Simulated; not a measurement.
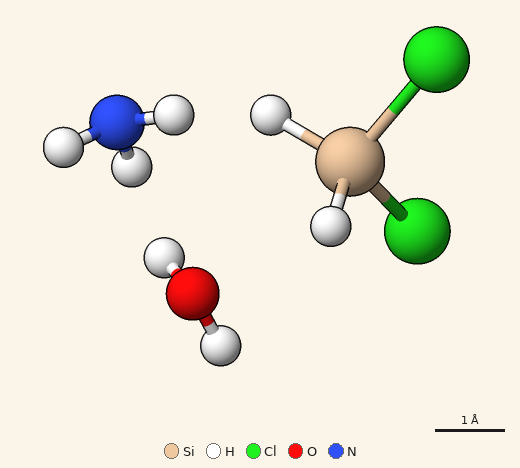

Starting structure of SiNH₇OCl₂. A ball-and-stick model, seen at a tilt.

The run was meant to prepare an end point of a later path (reaction) calculation, from a guessed geometry; whether the relaxed structure still is that end point isn't judged here.

Level of theory: RKS PBE/def2-mTZVP.

Input
```yaml
crystal:
  periodic: [false, false, false]
  atoms:
    - { symbol: Si, position_ang: [-1.211014, 1.348893, 0.787856] }
    - { symbol: H, position_ang: [-0.712454, 0.014245, 1.035905] }
    - { symbol: Cl, position_ang: [-2.006354, 1.413135, -1.131548] }
    - { symbol: Cl, position_ang: [-2.73406, 1.674905, 2.164157] }
    - { symbol: H, position_ang: [-0.224813, 2.440434, 0.952911] }
    - { symbol: H, position_ang: [1.287108, -0.230152, -0.806205] }
    - { symbol: O, position_ang: [1.384726, 0.739181, -0.725802] }
    - { symbol: H, position_ang: [0.092957, -1.577212, 0.315034] }
    - { symbol: "N", position_ang: [0.662034, -2.337665, -0.062931] }
    - { symbol: H, position_ang: [1.258809, 1.067, -1.634302] }
    - { symbol: H, position_ang: [1.641105, -2.185102, 0.183517] }
    - { symbol: H, position_ang: [0.561955, -2.367762, -1.078591] }
basis:
  gaussian: { orbitals: def2-mTZVP }
hamiltonian:
  xc: pbe
relax:
  f_tol: 0.03
  max_steps: 50
output:
  orbitals: {}
```

Launched with:
```bash
dft run input.yaml --threads 4 --pin off --max-ram 5120MiB --backend cpu --events-out ev --progress --plain --runs-dir out
```

Q: What does the optimiser find from here?

A: H8 moves most after the best rigid fit: 0.56 Å. Largest moves by element: H 0.56 Å, Cl 0.46 Å, N 0.41 Å, O 0.36 Å, Si 0.17 Å. Among the contacts that change: Si1–O7 3.066 → 2.731 Å, Si1–H2 1.446 → 1.483 Å, Si1–Cl3 2.079 → 2.089 Å, H6–O7 0.978 → 0.984 Å. Among the angles between lasting bonds that change: H2–Si1–H5 115.6° → 118.2°, Cl3–Si1–Cl4 109.0° → 106.8°. The energy falls by 1.55 kcal/mol in 12 accepted moves (13 points after the start). Largest force component: 0.74 eV/Å at the start, 0.021 eV/Å at the end. The line search rejected the trial step at point 2 of the run, counted from 0. The forces were under the threshold at step 9 (counted from 0), but the run went on from there.

History of the run:

```csv
step,"E − E(0), kcal/mol","largest force component, eV/Å",note
0,0.00,0.7357,
1,-0.45,0.8205,
2,0.35,1.5990,rejected
3,-0.89,0.3854,
4,-0.96,0.7154,
5,-1.27,0.1396,
6,-1.28,0.4702,
7,-1.36,0.4658,
8,-1.47,0.0944,
9,-1.52,0.0262,
10,-1.52,0.0504,
11,-1.53,0.0430,
12,-1.54,0.0212,
13,-1.55,0.0209,
```

The structure at the end:

```xyz
12

Si   -1.1726    1.5167    0.7741
H    -0.8165    0.1591    1.2544
Cl   -1.9173    1.4261   -1.1761
Cl   -2.7611    2.1063    1.9995
H    -0.1604    2.5885    0.8951
H     1.0270   -0.2565   -0.5857
O     1.1090    0.7198   -0.4980
H     0.2407   -2.1200    0.3277
N     0.9347   -2.5690   -0.2718
H     0.9439    1.0495   -1.4025
H     1.8672   -2.2101   -0.0626
H     0.7055   -2.4104   -1.2541
```

The end point in the same view:

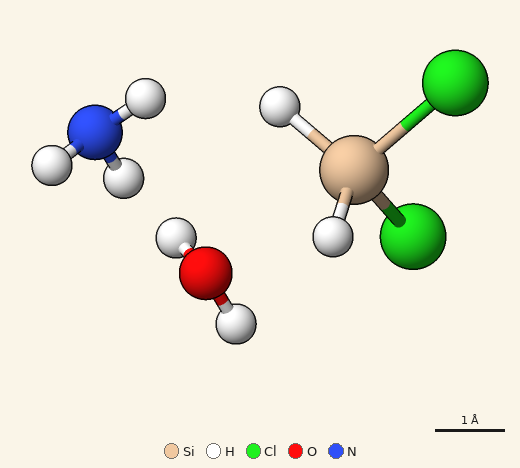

The PBE/def2-mTZVP relaxation behind this (12 atoms in its input) took 37 s on 4 threads of Arm Neoverse N1, with a peak memory of 0.18 GiB. The host was shared with other jobs. The program was a development build.
